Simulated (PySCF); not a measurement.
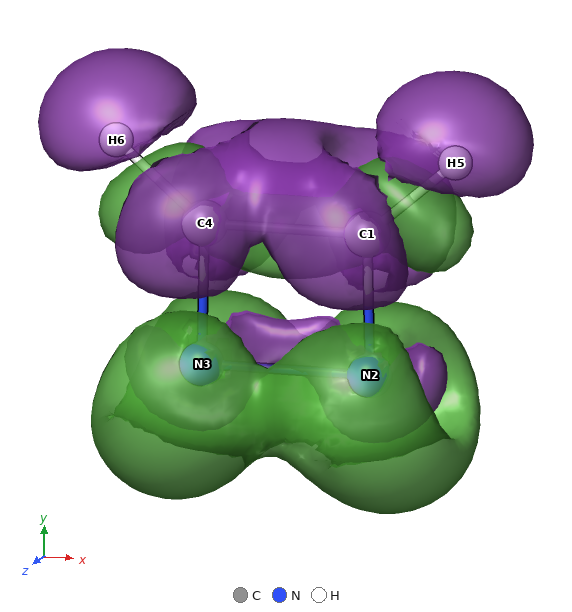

Figure 1: C2H2N2, SMILES `C1=NN=C1`. Change of the electron density in a uniform field of 0.51 V/Å, surfaces at ±0.004 e/Å³ (purple: gain, green: loss).

PySCF calculation, HF/6-311+G**, gas phase; geometry: GFN2-xTB. This is a single-reference result, which may miss multireference character in this system. No frequency check shows the geometry to be a minimum. The basis has diffuse s and p functions alone, which still leaves polarisabilities too small, most of all across bonds.

**Along which Cartesian direction does the field point?**

Along −y: electrons gather on the +y side, against the field.

**What dipole is induced, and what polarisability does it imply?**

The induced dipole is 0.97 D (along the field); α along this axis, from the fields in both directions, is 38 bohr³ (5.7 Å³).

**Which atoms gain and lose the most charge?**

Electrons gather most on C1 and C4 alike (Hirshfeld charge changes by −0.022 e) and leave N2 and N3 alike most (+0.037 e); 0.111 electrons are displaced in all.

Run time: the PySCF run behind this (6 atoms in its input) took 0.98 s of wall time on one thread of Intel Xeon 6975P-C (Granite Rapids). The host was shared with other jobs, which can slow a run.
